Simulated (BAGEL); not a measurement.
# doublet [GeNH5]+: levels of theory compared

We compute a comparison of 4 runs (ROHF/6-31G*, UHF/6-31G*, ROHF/aug-cc-pVDZ, UHF/aug-cc-pVDZ) of doublet [GeNH5]+. 

The calculation is run with BAGEL 1.2.2.

4 further runs of the same task are left out: 2 that didn't finish, 2 set aside as unsound or not needed.

### Step 1. Starting point

[GeNH5]+ has 7 atoms, charge +1, and is taken as a doublet. SMILES of the parent species: `[NH2][GeH3]`. The coordinates come from a PBE0-D4/def2-TZVP relaxation. That shape belongs to the parent species and isn't relaxed for this state.

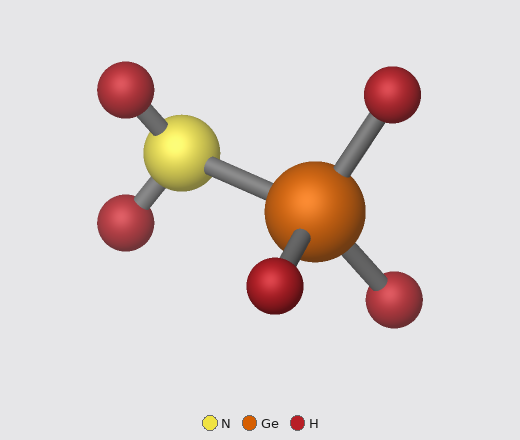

The structure, seen from a chosen angle (nitrogen yellow, germanium orange, hydrogen red).

### Step 2. A single-point energy at ROHF/6-31G(d) (density fitting with qzvpp-jkfit, spherical functions) (run 1)

File job.json:

```json
{ "bagel" : [

{
  "title" : "molecule",
  "basis" : "6-31gs.json",
  "df_basis" : "qzvpp-jkfit",
  "angstrom" : "true",
  "geometry" : [
    { "atom" : "N", "xyz" : [   -0.107500,   -1.162200,   -0.097000 ] },
    { "atom" : "Ge", "xyz" : [    0.157800,    0.661500,   -0.112100 ] },
    { "atom" : "H", "xyz" : [    0.362800,   -1.634300,    0.663400 ] },
    { "atom" : "H", "xyz" : [   -1.082500,   -1.429000,   -0.075400 ] },
    { "atom" : "H", "xyz" : [   -0.576500,    1.207700,   -1.345800 ] },
    { "atom" : "H", "xyz" : [   -0.365100,    1.397200,    1.145200 ] },
    { "atom" : "H", "xyz" : [    1.672400,    0.891400,   -0.224200 ] }
  ]
},
{
  "title" : "rohf",
  "charge" : 1,
  "nopen" : 1
},
{
  "title" : "print",
  "file" : "orbitals.molden",
  "orbitals" : "true"
}

]}
```

The basis set 6-31G* is read from a file made from the Basis Set Exchange's data (not shown).

Run with:

```
$ BAGEL_NUM_THREADS=1 BAGEL job.json > job.out
```

What it wrote:

```text
* using 1 threads per process

  ===============================================================
  ===============================================================

  *** Geometry ***

[... 23 lines left out ...]
      * DIIS with orbital gradients will be used.

  === ROHF iteration (6-31gs.json) ===
      0      -2131.88530755          0.04392236           0.06
      1      -2131.96119184          0.04086296           0.06
      2      -2132.00197206          0.03112859           0.06
[... 17 lines of this table left out ...]
     20      -2132.10527648          0.00000000           0.06
    * SCF iteration converged.

    * S^2 (ROHF) is 0.7500

    * Permanent dipole moment:
           (    0.509569,     1.757981,    -0.513679) a.u.

    * METHOD: ROHF                                 1.40

    * METHOD: PRINT                                0.01

  ===============================================================
```

Run time: 1.7 s. Hardware: 1 thread of Arm Neoverse V1, shared host; peak memory 0.082 GiB.

### Step 3. A single-point energy at UHF/6-31G(d) (density fitting with qzvpp-jkfit, spherical functions) (run 2)

File job.json:

```json
{ "bagel": [

{
  "title": "molecule",
  "basis": "6-31gs.json",
  "df_basis": "qzvpp-jkfit",
  "angstrom": true,
  "geometry": [
    { "atom": "N", "xyz": [   -0.107500,   -1.162200,   -0.097000 ] },
    { "atom": "Ge", "xyz": [    0.157800,    0.661500,   -0.112100 ] },
    { "atom": "H", "xyz": [    0.362800,   -1.634300,    0.663400 ] },
    { "atom": "H", "xyz": [   -1.082500,   -1.429000,   -0.075400 ] },
    { "atom": "H", "xyz": [   -0.576500,    1.207700,   -1.345800 ] },
    { "atom": "H", "xyz": [   -0.365100,    1.397200,    1.145200 ] },
    { "atom": "H", "xyz": [    1.672400,    0.891400,   -0.224200 ] }
  ]
},
{ "title": "uhf", "charge": 1, "nopen": 1 },
{ "title": "print", "file": "orbitals.molden", "orbitals": true }

]}
```

The basis set 6-31G* is read from a file made from the Basis Set Exchange's data (not shown).

Run with:

```
$ BAGEL_NUM_THREADS=1 BAGEL job.json > job.out
```

What it wrote:

```text
* using 1 threads per process

  ===============================================================
  ===============================================================

  *** Geometry ***

[... 23 lines left out ...]
      * DIIS with orbital gradients will be used.

  === UHF iteration (6-31gs.json) ===
      0      -2131.88530755          0.04392236           0.06
      1      -2131.97661380          0.03930933           0.06
      2      -2132.03003915          0.02746627           0.06
[... 19 lines of this table left out ...]
     22      -2132.10974654          0.00000001           0.06
    * SCF iteration converged.

    * S^2 (UHF) is 0.7629

    * Permanent dipole moment:
           (    0.509934,     1.736396,    -0.520653) a.u.

    * METHOD: UHF                                  1.51

    * METHOD: PRINT                                0.01

  ===============================================================
```

Wall time 1.8 s (1 thread of Arm Neoverse V1, shared host); peak memory 0.081 GiB.

Run 3 isn't shown in full; the table further down has it.

### Step 4. A single-point energy at UHF/aug-cc-pVDZ (density fitting with qzvpp-jkfit) (run 4)

File hf.json:

```json
{ "bagel" : [

{
  "title" : "molecule",
  "basis" : "aug-cc-pvdz.json",
  "df_basis" : "qzvpp-jkfit",
  "angstrom" : true,
  "geometry" : [
    { "atom" : "N", "xyz" : [      -0.107500,      -1.162200,      -0.097000 ] },
    { "atom" : "Ge", "xyz" : [       0.157800,       0.661500,      -0.112100 ] },
    { "atom" : "H", "xyz" : [       0.362800,      -1.634300,       0.663400 ] },
    { "atom" : "H", "xyz" : [      -1.082500,      -1.429000,      -0.075400 ] },
    { "atom" : "H", "xyz" : [      -0.576500,       1.207700,      -1.345800 ] },
    { "atom" : "H", "xyz" : [      -0.365100,       1.397200,       1.145200 ] },
    { "atom" : "H", "xyz" : [       1.672400,       0.891400,      -0.224200 ] }
  ]
},

{ "title" : "uhf", "charge" : 1, "nopen" : 1 },

{ "title" : "print", "file" : "orbitals.molden", "orbitals" : true }

]}
```

The basis set aug-cc-pVDZ is read from a file made from the Basis Set Exchange's data (not shown).

Run with:

```
$ BAGEL_NUM_THREADS=1 BAGEL hf.json > hf.out
```

What it wrote:

```text
* using 1 threads per process

  ===============================================================
  ===============================================================

  *** Geometry ***

[... 23 lines left out ...]
      * DIIS with orbital gradients will be used.

  === UHF iteration (aug-cc-pvdz.json) ===
      0      -2131.92053462          0.04982940           0.13
      1      -2132.01477831          0.05696038           0.13
      2      -2132.10195389          0.04021755           0.13
[... 19 lines of this table left out ...]
     22      -2132.38819840          0.00000001           0.13
    * SCF iteration converged.

    * S^2 (UHF) is 0.7637

    * Permanent dipole moment:
           (    0.479100,     1.708245,    -0.468033) a.u.

    * METHOD: UHF                                  3.12

    * METHOD: PRINT                                0.03

  ===============================================================
```

Wall time 3.6 s (1 thread of Arm Neoverse V1, shared host); peak memory 0.13 GiB.

### Step 5. All runs side by side

| run | level | energy (Eh) | ⟨S²⟩ | wall time |
| --- | --- | --- | --- | --- |
| 1 | ROHF/6-31G* (density fitting with qzvpp-jkfit, spherical functions) | -2132.105276 | 0.750 | 1.7 s |
| 2 | UHF/6-31G* (density fitting with qzvpp-jkfit, spherical functions) | -2132.109747 | 0.763 | 1.8 s |
| 3 | ROHF/aug-cc-pVDZ (density fitting with qzvpp-jkfit) | -2132.383520 | 0.750 | 3.3 s |
| 4 | UHF/aug-cc-pVDZ (density fitting with qzvpp-jkfit) | -2132.388198 | 0.764 | 3.6 s |

### Step 6. Results

```
           quantity           value
run 4: total energy  -2132.38820 Eh
        run 4: ⟨S²⟩           0.764
```

**Reading.** Over the runs the total energy spans 7.699 eV. All runs together took 10 s, the longest 3.6 s.
